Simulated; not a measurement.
# NaY: from a guess to a relaxed structure

Where does this trial cell of NaY go when cell and atoms are let free?

Program: an electronic-structure code. Level of theory: DFT PBE, scalar-relativistic, plane waves, PAW. These are calculated values, not measurements.

### 1 The system as given

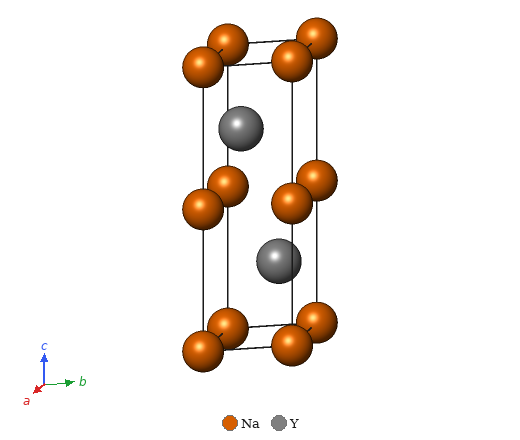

Start, viewed slightly off an axis; sodium orange, yttrium grey. Atoms on the faces are drawn again on the opposite ones.

Coordinates:

```xyz
4
Lattice="3.7189 0.0000 0.0000 -1.8594 3.2206 0.0000 0.0000 0.0000 11.9199" Properties=species:S:1:pos:R:3 pbc="T T T"
Na    0.0000    0.0000    0.0000
Na    0.0000    0.0000    5.9600
Y     1.8594    1.0735    8.9399
Y     0.0000    2.1471    2.9800
```

The cell is invented: close-packed layers stacked ABCB|A (P6_3/mmc, No. 194). Its size is a rough estimate.

### 2 Probe: one point on a coarse mesh

File input.yaml:

```yaml
crystal:
  lattice:
    - [3.71886598, 0.0, 0.0]
    - [-1.85943299, 3.22063241, 0.0]
    - [0.0, 0.0, 11.91991294]
  atoms:
    - { symbol: Na, position: [0.0, 0.0, 0.0] }
    - { symbol: Na, position: [0.0, 0.0, 0.5] }
    - { symbol: "Y", position: [0.66666667, 0.33333333, 0.75] }
    - { symbol: "Y", position: [0.33333333, 0.66666667, 0.25] }
basis:
  ecutwfc: 420
kpoints:
  mp_grid: { grid: [6, 6, 2] }
hamiltonian:
  xc: pbe
scf:
  occupations: { method: gaussian, width: 0.1 }
  lower_state_search: "off"
output:
  forces: true
  stress: true
  eigenvalues: true
```

Launch:

```console
> dft run input.yaml --threads 1 --pin off --max-ram 2560MiB --backend cpu --events-out ev --progress --plain --runs-dir out
```

Standard output, shortened:

```text
Warning: RAYON_NUM_THREADS=1 ignored (pool sized by the plan → 1); use --threads N
[...]
Pseudopotentials: kind: paw
Pseudopotential: Na, paw, valence charge 9, recommended cutoff 420 eV (normal), Na.paw
Pseudopotential: Y, paw, valence charge 11, recommended cutoff 420 eV (normal), Y.paw
Functional definition: PBE
[...]
Crystal: 4 atoms, lattice volume = 142.766 Å³
Basis set: ecut = 420 eV, 2799 PW (Γ), exchange–correlation on 50×50×160 points (8 copies of the dense FFT grid, shifted against one another)
Bands: 24, of which v1, the nominal top of the filled ones, is band 20 counted from 1 (19 counted from 0)
Symmetry: 24 space group operations
Space group: P63/mmc (ITA 194), of the structure as read, at distance tolerance 5.2e-5 Å
[...]
SCF converged after 6 iterations
Free energy (F): -10668.926447 eV
[...]
E sigma→0 (E₀):  -10668.908954 eV
Entropy (-TS):   -0.034986 eV (-8.747 meV/atom)
Fermi energy:    5.193785 eV
[...]
--- Forces (eV/Å), atoms counted from 1 ---
  atom   1  Na     0.00000000    -0.00000000     0.00000000
  atom   2  Na    -0.00000000     0.00000000     0.00000000
  atom   3  Y      0.00000000     0.00000000     0.00000000
  atom   4  Y      0.00000000    -0.00000000     0.00000000
[...]
--- Stress (GPa, compression-positive) ---
       -3.054091      -0.000000       0.000000
        0.000000      -3.054091       0.000000
        0.000000       0.000000       0.979247
  P = ⅓ Tr σ = -1.7096 GPa (-17.096 kbar)
--- Band table (eV; the first three rows and the last of 14) ---
[... band rows left out ...]
[...]
```

Wall time 4.7 s (1 thread of Arm Neoverse N1, shared host); peak memory 0.35 GiB.

From the probe: pressure -1.7 GPa, largest force 0.00 eV/Å, gap on this mesh none (metal). The coarse relaxation is skipped.

### 3 Full relaxation

Edit input.yaml of step 2 so:

```diff
@@ -13,3 +13,3 @@
 kpoints:
-  mp_grid: { grid: [6, 6, 2] }
+  mp_grid: { grid: [12, 12, 4] }
 hamiltonian:
@@ -18,3 +18,2 @@
   occupations: { method: gaussian, width: 0.1 }
-  lower_state_search: "off"
 output:
@@ -23 +22,6 @@
   eigenvalues: true
+relax:
+  adjacent_minimum: "off"
+  f_tol: 0.01
+  max_steps: 80
+  cell: { stress_tol: 0.05 }
```

Launch:

```console
> dft run input.yaml --threads 1 --pin off --max-ram 2560MiB --backend cpu --events-out ev --progress --plain --runs-dir out
```

Standard output:

```text
Warning: RAYON_NUM_THREADS=1 ignored (pool sized by the plan → 1); use --threads N
Engine: dft, aarch64-unknown-linux-gnu
[... 4 set-up lines as earlier in the session ...]
  parameter kappa = 0.804
  parameter beta = 0.06672455060314922
  exchange = pbe_x(kappa = kappa, mu = beta*pi^2/3)
  correlation = pbe_c(beta = beta)
Crystal: 4 atoms, lattice volume = 142.766 Å³
Basis set: ecut = 420 eV, 2799 PW (Γ), exchange–correlation on 50×50×160 points (8 copies of the dense FFT grid, shifted against one another)
Bands: 24, of which v1, the nominal top of the filled ones, is band 20 counted from 1 (19 counted from 0)
[... 2 set-up lines as earlier in the session ...]
k-points: 57 of 576
Non-local potential: Na, projectors of the file, l = 0: 3, l = 1: 2, l = 2: 1
Non-local potential: Y, projectors of the file, l = 0: 3, l = 1: 2, l = 2: 2, l = 3: 1
PAW form: soft (Blöchl's): semilocal exchange-correlation on the pseudo side does not see the compensation charge
PAW one-centre angular grid: Na, 110 points (default); XC on 64 Gauss nodes
PAW one-centre angular grid: Y, 590 points (default); XC on 64 Gauss nodes
Initial density: superposition of atomic densities (neutral atoms: chi_scale 0, normalization atom), corrected by the library's trained network
Initial wavefunctions: pseudopotential atomic-orbital guess
Functional: x = pbe(κ = 0.804, μ = 0.2195149727645171), c = pbe(β = 0.06672455060314922)
SCF iter   1: F=—  HF=-10668.933542 eV  |F-HF|=—  |Δ(HF+E_count)|=         —  Δρ=1.90e-3  dr2=3.28e-3  ethr=1.77e-3  ⟨swp⟩=4.5  Hψ=5012  notcnv=0
preconditioner: auto → Kerker (q_TF=auto, 2.207 Å⁻¹)  [metal: Δε(μ)=0.007 eV  Ē_g=1.905 eV  σ=0.100 eV  W_gap=0.04  n_scr=26 (ndim 8)  ℏωp=8.8 eV  f_vac=0.000  D(μ)=6.31/eV (n_scr^D=52)]
SCF iter   2: F=—  HF=-10668.935647 eV  |F-HF|=—  |Δ(HF+E_count)|=   2.11e-3  Δρ=1.06e-3  dr2=1.12e-3  ethr=8.21e-6  ⟨swp⟩=2.7  Hψ=3000  notcnv=0
SCF iter   3: F=—  HF=-10668.936289 eV  |F-HF|=—  |Δ(HF+E_count)|=   6.42e-4  Δρ=1.79e-4  dr2=5.87e-5  ethr=2.79e-6  ⟨swp⟩=2.0  Hψ=1909  notcnv=0
SCF iter   4: F=—  HF=-10668.936343 eV  |F-HF|=—  |Δ(HF+E_count)|=   5.42e-5  Δρ=6.17e-5  dr2=6.43e-6  ethr=1.47e-7  ⟨swp⟩=2.2  Hψ=2268  notcnv=0
SCF iter   5: F=—  HF=-10668.936345 eV  |F-HF|=—  |Δ(HF+E_count)|=   1.87e-6  Δρ=1.92e-5  dr2=5.81e-7  ethr=1.61e-8  ⟨swp⟩=2.0  Hψ=2520  notcnv=0
SCF iter   6: F=-10668.936345 eV  HF=-10668.936345 eV  |F-HF|=1.68e-8  |Δ(HF+E_count)|=   1.33e-7  Δρ=6.10e-6  dr2=7.16e-8  ethr=2.50e-10  ⟨swp⟩=5.6  Hψ=5160  notcnv=0
SCF 1 converged in 6 iterations: F = -10668.936345 eV  dr2 = 7.16e-8
relax step   1: F+E_penalty+E_count = -10668.93634526 eV  Δ(F+E_penalty+E_count) = +0.000e0 eV  max|allowed force component| = 2.776e-17 eV/Å  Δτ_max = 0.0000 Å  P = -1.636 GPa  Ω = 142.766 Å³  (6 SCF iters, dr2 threshold 1.00e-7 eV, accepted)
Crystal: 4 atoms, lattice volume = 136.185 Å³
Basis set: ecut = 420 eV, 2621 PW (Γ), exchange–correlation on 50×50×160 points (8 copies of the dense FFT grid, shifted against one another)
Initial density: handed on by an earlier stage of this run
Initial wavefunctions: those handed on with the density
iter 1 solved again at ethr=5.12e-5 eV; its pass at ethr=3.10e-3 eV (dr2=2.05e-2 eV) is discarded
SCF iter   1: F=—  HF=-10669.086558 eV  |F-HF|=—  |Δ(HF+E_count)|=         —  Δρ=1.74e-3  dr2=2.15e-2  ethr=5.12e-5  ⟨swp⟩=2.0  Hψ=7546  notcnv=0
preconditioner: auto → Kerker (q_TF=auto, 2.224 Å⁻¹)  [metal: Δε(μ)=0.006 eV  Ē_g=1.960 eV  σ=0.100 eV  W_gap=0.04  n_scr=26 (ndim 8)  ℏωp=9.0 eV  f_vac=0.000  D(μ)=5.48/eV (n_scr^D=52)]
SCF iter   2: F=—  HF=-10669.084228 eV  |F-HF|=—  |Δ(HF+E_count)|=   2.33e-3  Δρ=1.13e-3  dr2=9.81e-3  ethr=5.12e-5  ⟨swp⟩=1.1  Hψ=1376  notcnv=0
SCF iter   3: F=—  HF=-10669.082235 eV  |F-HF|=—  |Δ(HF+E_count)|=   1.99e-3  Δρ=3.07e-4  dr2=2.90e-4  ethr=2.45e-5  ⟨swp⟩=2.0  Hψ=1600  notcnv=0
SCF iter   4: F=—  HF=-10669.082301 eV  |F-HF|=—  |Δ(HF+E_count)|=   6.64e-5  Δρ=1.07e-4  dr2=2.03e-5  ethr=7.24e-7  ⟨swp⟩=2.5  Hψ=2089  notcnv=0
SCF iter   5: F=—  HF=-10669.082297 eV  |F-HF|=—  |Δ(HF+E_count)|=   4.63e-6  Δρ=3.52e-5  dr2=1.54e-6  ethr=5.09e-8  ⟨swp⟩=2.0  Hψ=2504  notcnv=0
SCF iter   6: F=-10669.082297 eV  HF=-10669.082297 eV  |F-HF|=6.24e-9  |Δ(HF+E_count)|=   2.00e-7  Δρ=1.14e-5  dr2=2.73e-7  ethr=1.00e-9  ⟨swp⟩=6.2  Hψ=6217  notcnv=0
SCF 2 converged in 6 iterations: F = -10669.082297 eV  dr2 = 2.73e-7
relax step   2: F+E_penalty+E_count = -10669.08229690 eV  Δ(F+E_penalty+E_count) = -1.460e-1 eV  max|allowed force component| = 4.626e-18 eV/Å  Δτ_max = 0.0000 Å  P = -0.732 GPa  Ω = 136.185 Å³  energy of the carried Pulay correction = +9.866e-5 eV  (6 SCF iters, dr2 threshold 4.00e-7 eV, accepted)
Crystal: 4 atoms, lattice volume = 129.906 Å³
Basis set: ecut = 420 eV, 2531 PW (Γ), exchange–correlation on 50×50×160 points (8 copies of the dense FFT grid, shifted against one another)
iter 1 solved again at ethr=1.08e-4 eV; its pass at ethr=3.10e-3 eV (dr2=4.31e-2 eV) is discarded
SCF iter   1: F=—  HF=-10669.128187 eV  |F-HF|=—  |Δ(HF+E_count)|=         —  Δρ=2.39e-3  dr2=4.37e-2  ethr=1.08e-4  ⟨swp⟩=1.0  Hψ=7576  notcnv=0
preconditioner: auto → Kerker (q_TF=auto, 2.242 Å⁻¹)  [metal: Δε(μ)=0.004 eV  Ē_g=2.047 eV  σ=0.100 eV  W_gap=0.02  n_scr=26 (ndim 8)  ℏωp=9.2 eV  f_vac=0.000  D(μ)=4.60/eV (n_scr^D=40)]
SCF iter   2: F=—  HF=-10669.123326 eV  |F-HF|=—  |Δ(HF+E_count)|=   4.86e-3  Δρ=1.47e-3  dr2=1.80e-2  ethr=1.08e-4  ⟨swp⟩=1.1  Hψ=1372  notcnv=0
SCF iter   3: F=—  HF=-10669.119913 eV  |F-HF|=—  |Δ(HF+E_count)|=   3.41e-3  Δρ=3.86e-4  dr2=5.51e-4  ethr=4.50e-5  ⟨swp⟩=1.9  Hψ=1556  notcnv=0
SCF iter   4: F=—  HF=-10669.119767 eV  |F-HF|=—  |Δ(HF+E_count)|=   1.46e-4  Δρ=1.46e-4  dr2=3.85e-5  ethr=1.38e-6  ⟨swp⟩=2.1  Hψ=1688  notcnv=0
SCF iter   5: F=—  HF=-10669.119970 eV  |F-HF|=—  |Δ(HF+E_count)|=   2.04e-4  Δρ=4.65e-5  dr2=2.97e-6  ethr=9.62e-8  ⟨swp⟩=2.0  Hψ=2496  notcnv=0
SCF iter   6: F=—  HF=-10669.119970 eV  |F-HF|=—  |Δ(HF+E_count)|=   1.64e-7  Δρ=1.48e-5  dr2=4.82e-7  ethr=1.00e-9  ⟨swp⟩=6.5  Hψ=6264  notcnv=0
SCF iter   7: F=-10669.119970 eV  HF=-10669.119970 eV  |F-HF|=8.66e-9  |Δ(HF+E_count)|=   5.45e-8  Δρ=3.05e-6  dr2=1.11e-8  ethr=1.00e-9  ⟨swp⟩=3.9  Hψ=4079  notcnv=0
SCF 3 converged in 7 iterations: F = -10669.119970 eV  dr2 = 1.11e-8
relax step   3: F+E_penalty+E_count = -10669.11997022 eV  Δ(F+E_penalty+E_count) = -3.767e-2 eV  max|allowed force component| = 6.939e-18 eV/Å  Δτ_max = 0.0000 Å  P = +0.545 GPa  Ω = 129.906 Å³  energy of the carried Pulay correction = +1.969e-4 eV  (7 SCF iters, dr2 threshold 4.00e-7 eV, accepted)
Crystal: 4 atoms, lattice volume = 133.713 Å³
Basis set: ecut = 420 eV, 2579 PW (Γ), exchange–correlation on 50×50×160 points (8 copies of the dense FFT grid, shifted against one another)
iter 1 solved again at ethr=1.63e-5 eV; its pass at ethr=3.10e-3 eV (dr2=6.51e-3 eV) is discarded
SCF iter   1: F=—  HF=-10669.126727 eV  |F-HF|=—  |Δ(HF+E_count)|=         —  Δρ=8.50e-4  dr2=6.62e-3  ethr=1.63e-5  ⟨swp⟩=1.0  Hψ=7048  notcnv=0
preconditioner: auto → Kerker (q_TF=auto, 2.231 Å⁻¹)  [metal: Δε(μ)=0.006 eV  Ē_g=2.030 eV  σ=0.100 eV  W_gap=0.03  n_scr=26 (ndim 8)  ℏωp=9.1 eV  f_vac=0.000  D(μ)=4.41/eV (n_scr^D=38)]
SCF iter   2: F=—  HF=-10669.125983 eV  |F-HF|=—  |Δ(HF+E_count)|=   7.44e-4  Δρ=5.33e-4  dr2=2.77e-3  ethr=1.63e-5  ⟨swp⟩=1.1  Hψ=1373  notcnv=0
SCF iter   3: F=—  HF=-10669.125436 eV  |F-HF|=—  |Δ(HF+E_count)|=   5.47e-4  Δρ=1.37e-4  dr2=6.30e-5  ethr=6.92e-6  ⟨swp⟩=1.9  Hψ=1570  notcnv=0
SCF iter   4: F=—  HF=-10669.125641 eV  |F-HF|=—  |Δ(HF+E_count)|=   2.06e-4  Δρ=4.91e-5  dr2=5.02e-6  ethr=1.58e-7  ⟨swp⟩=2.1  Hψ=1734  notcnv=0
SCF iter   5: F=—  HF=-10669.125640 eV  |F-HF|=—  |Δ(HF+E_count)|=   1.24e-6  Δρ=1.72e-5  dr2=4.11e-7  ethr=1.26e-8  ⟨swp⟩=2.0  Hψ=2494  notcnv=0
SCF iter   6: F=-10669.125640 eV  HF=-10669.125640 eV  |F-HF|=1.04e-8  |Δ(HF+E_count)|=   2.42e-8  Δρ=6.28e-6  dr2=7.75e-8  ethr=1.00e-9  ⟨swp⟩=4.8  Hψ=4933  notcnv=0
SCF 4 converged in 6 iterations: F = -10669.125640 eV  dr2 = 7.75e-8
relax step   4: F+E_penalty+E_count = -10669.12564004 eV  Δ(F+E_penalty+E_count) = -5.670e-3 eV  max|allowed force component| = 3.180e-18 eV/Å  Δτ_max = 0.0000 Å  P = -0.150 GPa  Ω = 133.713 Å³  energy of the carried Pulay correction = +1.356e-4 eV  (6 SCF iters, dr2 threshold 4.00e-7 eV, accepted)
Crystal: 4 atoms, lattice volume = 132.804 Å³
Basis set: ecut = 420 eV, 2555 PW (Γ), exchange–correlation on 50×50×160 points (8 copies of the dense FFT grid, shifted against one another)
iter 1 solved again at ethr=5.09e-7 eV; its pass at ethr=3.10e-3 eV (dr2=2.04e-4 eV) is discarded
SCF iter   1: F=—  HF=-10669.125962 eV  |F-HF|=—  |Δ(HF+E_count)|=         —  Δρ=1.56e-4  dr2=1.84e-4  ethr=5.09e-7  ⟨swp⟩=2.0  Hψ=7062  notcnv=0
preconditioner: auto → Kerker (q_TF=auto, 2.234 Å⁻¹)  [metal: Δε(μ)=0.003 eV  Ē_g=2.025 eV  σ=0.100 eV  W_gap=0.02  n_scr=26 (ndim 8)  ℏωp=9.1 eV  f_vac=0.000  D(μ)=4.52/eV (n_scr^D=38)]
SCF iter   2: F=—  HF=-10669.125944 eV  |F-HF|=—  |Δ(HF+E_count)|=   1.80e-5  Δρ=9.79e-5  dr2=7.57e-5  ethr=4.61e-7  ⟨swp⟩=1.2  Hψ=1377  notcnv=0
SCF iter   3: F=—  HF=-10669.126150 eV  |F-HF|=—  |Δ(HF+E_count)|=   2.06e-4  Δρ=2.22e-5  dr2=2.08e-6  ethr=1.89e-7  ⟨swp⟩=1.9  Hψ=1583  notcnv=0
SCF iter   4: F=—  HF=-10669.126150 eV  |F-HF|=—  |Δ(HF+E_count)|=   4.67e-7  Δρ=1.29e-5  dr2=1.76e-7  ethr=5.20e-9  ⟨swp⟩=2.0  Hψ=2265  notcnv=0
SCF iter   5: F=-10669.126150 eV  HF=-10669.126150 eV  |F-HF|=2.69e-10  |Δ(HF+E_count)|=   6.76e-8  Δρ=3.40e-6  dr2=2.49e-8  ethr=2.08e-10  ⟨swp⟩=4.0  Hψ=4153  notcnv=0
SCF 5 converged in 5 iterations: F = -10669.126150 eV  dr2 = 2.49e-8
relax step   5: F+E_penalty+E_count = -10669.12614951 eV  Δ(F+E_penalty+E_count) = -5.095e-4 eV  max|allowed force component| = 3.180e-18 eV/Å  Δτ_max = 0.0000 Å  P = -0.010 GPa  Ω = 132.804 Å³  energy of the carried Pulay correction = +1.502e-4 eV  (5 SCF iters, dr2 threshold 8.32e-8 eV, accepted)
Basis set: ecut = 420 eV, 2555 PW (Γ), exchange–correlation on 48×48×180 points (8 copies of the dense FFT grid, shifted against one another)
Initial wavefunctions: pseudopotential atomic-orbital guess (no wavefunctions were taken with the density)
iter 1 solved again at ethr=3.34e-8 eV; its pass at ethr=3.10e-3 eV (dr2=1.34e-5 eV) is discarded
SCF iter   1: F=—  HF=-10669.125668 eV  |F-HF|=—  |Δ(HF+E_count)|=         —  Δρ=1.48e-4  dr2=1.01e-6  ethr=3.34e-8  ⟨swp⟩=3.9  Hψ=9670  notcnv=0
preconditioner: auto → Kerker (q_TF=auto, 2.234 Å⁻¹)  [metal: Δε(μ)=0.003 eV  Ē_g=2.026 eV  σ=0.100 eV  W_gap=0.01  n_scr=26 (ndim 8)  ℏωp=9.1 eV  f_vac=0.000  D(μ)=4.50/eV (n_scr^D=38)]
SCF iter   2: F=—  HF=-10669.125795 eV  |F-HF|=—  |Δ(HF+E_count)|=   1.26e-4  Δρ=7.44e-5  dr2=2.52e-7  ethr=2.52e-9  ⟨swp⟩=2.0  Hψ=2262  notcnv=0
SCF iter   3: F=—  HF=-10669.125845 eV  |F-HF|=—  |Δ(HF+E_count)|=   5.06e-5  Δρ=7.14e-6  dr2=1.52e-8  ethr=6.30e-10  ⟨swp⟩=2.0  Hψ=2513  notcnv=0
SCF iter   4: F=—  HF=-10669.125846 eV  |F-HF|=—  |Δ(HF+E_count)|=   3.87e-7  Δρ=1.08e-6  dr2=3.55e-9  ethr=3.81e-11  ⟨swp⟩=2.0  Hψ=2030  notcnv=0
SCF iter   5: F=—  HF=-10669.125846 eV  |F-HF|=—  |Δ(HF+E_count)|=   2.00e-9  Δρ=2.18e-7  dr2=2.72e-10  ethr=8.86e-12  ⟨swp⟩=1.9  Hψ=1499  notcnv=0
SCF iter   6: F=-10669.125846 eV  HF=-10669.125846 eV  |F-HF|=5.46e-12  |Δ(HF+E_count)|=  2.91e-11  Δρ=7.70e-8  dr2=1.68e-11  ethr=1.00e-12  ⟨swp⟩=4.5  Hψ=4197  notcnv=0
SCF 6 converged in 6 iterations: F = -10669.125846 eV  dr2 = 1.68e-11
relax step   6: F+E_penalty+E_count = -10669.12584565 eV  Δ(F+E_penalty+E_count) = +3.039e-4 eV  max|allowed force component| = 1.446e-18 eV/Å  Δτ_max = 0.0000 Å  P = -0.007 GPa  Ω = 132.804 Å³  stress off target by 3.29e-2 GPa  SCF on the basis re-selected at this cell (its energy is not comparable with the rows above)  (6 SCF iters)
basis re-selected at this cell: Δ(F+E_penalty+E_count) = +3.039e-4 eV, ΔP = +0.002 GPa vs the last step (what re-selecting the basis moved, of the pressure what is left beyond the Pulay correction that the steps carried, after the strain that the cell walked since its last selection, with what the two solves' SCF thresholds leave and, on support functions, any second-order correction that the steps lacked; it is no measure of the basis error at this ecutwfc). The dense FFT grid was sized anew with the basis: this SCF ran on 24×24×90 points, the steps before it on 25×25×80, so part of this shift can come from that change (see relax.cell in the input reference). This SCF's stress stands 3.29e-2 GPa from its target on what of the cell is left free (relax.cell.stress_tol is 5.00e-2 GPa) and its largest allowed force component is 1.45e-18 eV/Å (relax.f_tol is 1.00e-2 eV/Å): within both
SCF converged after 6 iterations
Free energy (F): -10669.125846 eV
Harris-Foulkes:  -10669.125846 eV  (|F-HF|=5.46e-12)
Internal energy: -10669.103331 eV  (E = F + TS)
E sigma→0 (E₀):  -10669.114589 eV
Entropy (-TS):   -0.022514 eV (-5.629 meV/atom)
Fermi energy:    5.686721 eV
--- Per-component energies (eV) ---
  E_band       = -731.639223
  E_kinetic    = 848.527335
  E_local      = -4084.288637  (includes V_loc(G=0)·N_el)
  E_nonlocal   = 331.318918
  E_hartree    = 1426.854848
  E_xc         = -421.881147
  E_vxc        = -494.698040  (∫ρ·V_xc dr)
  E_paw        = -6177.015646  (= ΣΔE_a)
  E_vpaw       = -186.208315  (= ΣTr[D̂ρ^β])
  E_aug_tail   = -0.000067  (compensation charges beyond the density's cutoff)
  E_ewald      = -2592.618934
  E_smearing   = -0.022514  (= −TS)
  E_closure    = -0.000000  (closes the sum)
  Σ components = -10669.125846   (vs F -10669.125846, Δ=0.00e0)
--- Forces (eV/Å), atoms counted from 1 ---
  atom   1  Na    -0.00000000     0.00000000     0.00000000
  atom   2  Na    -0.00000000     0.00000000     0.00000000
  atom   3  Y     -0.00000000     0.00000000     0.00000000
  atom   4  Y     -0.00000000     0.00000000     0.00000000
  max |Σ_I F_I| component: 3.47e-18 eV/Å
--- Stress (GPa, compression-positive) ---
        0.005255      -0.000000       0.000000
        0.000000       0.005255       0.000000
        0.000000       0.000000      -0.032926
  P = ⅓ Tr σ = -0.0075 GPa (-0.075 kbar)
--- Band table (eV; the first three rows and the last of 57) ---
  k-point 0: bands = ["-46.6504", "-46.6504", "-37.3953", "-37.3953", "-18.5626", "-18.5626", "-18.5626", "-18.5626", "-18.5599", "-18.5565", "-17.4356", "-17.4309", "-17.0874", "-17.0874", "-17.0873", "-17.0873", "1.5150", "2.0757", "3.2586", "4.4204", "5.7671", "6.0224", "7.4977", "7.4977"]
  k-point 1: bands = ["-46.6504", "-46.6504", "-37.3953", "-37.3953", "-18.5626", "-18.5626", "-18.5626", "-18.5626", "-18.5594", "-18.5570", "-17.4349", "-17.4316", "-17.0874", "-17.0874", "-17.0874", "-17.0874", "1.5727", "1.9514", "3.4523", "4.2467", "5.8286", "6.0001", "7.4979", "7.4979"]
  k-point 2: bands = ["-46.6504", "-46.6504", "-37.3953", "-37.3953", "-18.5626", "-18.5626", "-18.5626", "-18.5626", "-18.5582", "-18.5582", "-17.4333", "-17.4333", "-17.0874", "-17.0874", "-17.0874", "-17.0874", "1.7343", "1.7343", "3.8563", "3.8563", "5.9315", "5.9315", "7.4984", "7.4984"]
  k-point 56: bands = ["-46.6469", "-46.6469", "-37.3308", "-37.3308", "-18.6009", "-18.6009", "-18.6004", "-18.6004", "-18.5477", "-18.5477", "-17.4549", "-17.4549", "-17.4544", "-17.4544", "-17.3457", "-17.3457", "5.8535", "5.8535", "5.9141", "5.9141", "6.1026", "6.1026", "6.2427", "6.2427"]
--- Relaxed structure (5 steps of the walk, 5 accepted, 1 SCFs on fresh bases) ---
  F+E_penalty+E_count = -10669.12584565 eV   max|allowed force component| = 1.446e-18 eV/Å   (the final SCF, on the basis selected at the relaxed cell)
  cell:  # Å, volume = 132.8042 Å³
    - [3.499748206409558, 0.0, 0.0]
    - [-1.749874103204779, 3.0308708535997027, 0.0]
    - [0.0, 0.0, 12.520092411642425]
  atoms:
    - { symbol: Na, position: [-1.1151734538665342e-34, 2.187985433456027e-35, -4.3929568859621564e-91] }
    - { symbol: Na, position: [-6.762828355132392e-35, -4.570631492664358e-35, 0.49999999999999994] }
    - { symbol: Y, position: [0.6666666666666665, 0.3333333333333332, 0.75] }
    - { symbol: Y, position: [0.3333333333333332, 0.6666666666666664, 0.24999999999999997] }
```

Wall time 1.9 min (1 thread of Arm Neoverse N1, shared host); peak memory 0.46 GiB.

The steps of the relaxation:

```csv
step,E - E(step 1) (eV/cell),largest force component (eV/Å),pressure (GPa),volume (Å³)
1,0.0000,0.0000,-1.64,142.77
2,-0.1460,0.0000,-0.73,136.19
3,-0.1836,0.0000,0.54,129.91
4,-0.1893,0.0000,-0.15,133.71
5,-0.1898,0.0000,-0.01,132.80
6,-0.1895,0.0000,-0.01,132.80
```

Step 1 is the start. Step 6 repeats the geometry before it on a plane-wave basis chosen anew for that cell, so its energy need not be comparable with the rows above.

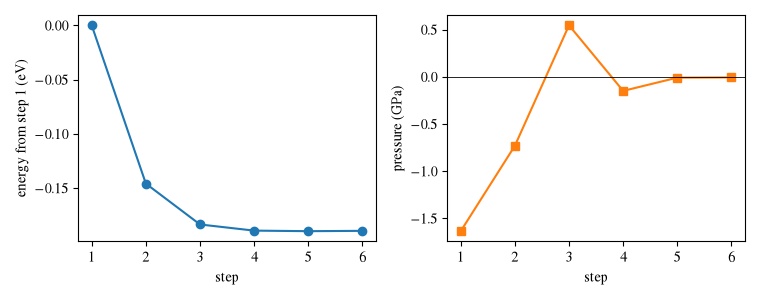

Energy and pressure along the relaxation.

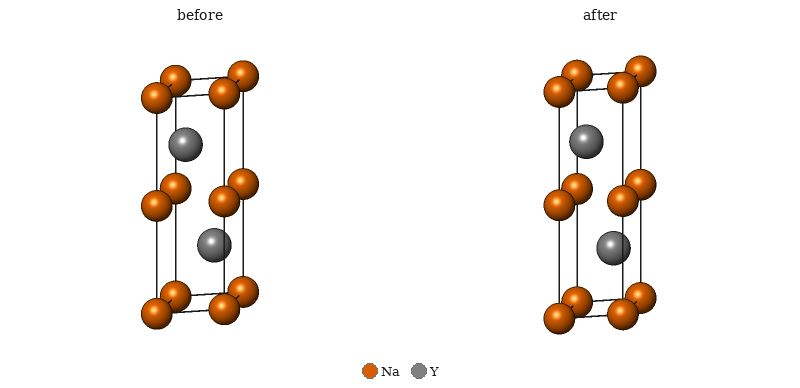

Before and after, at one scale.

|  | before | after | change |
| --- | --- | --- | --- |
| a (Å) | 3.719 | 3.500 | -5.9 % |
| b (Å) | 3.719 | 3.500 | -5.9 % |
| c (Å) | 11.920 | 12.520 | +5.0 % |
| volume (Å³/atom) | 35.69 | 33.20 | -7.0 % |
| shortest distance (Å) | 3.673 | 3.500 | -4.7 % |
| space group (0.01 Å) | P6_3/mmc | P6_3/mmc | same |

Forces and stress were held to the start's 24 operations: a distortion of lower symmetry was not tested.

(Part 1 of 2 ends here.)
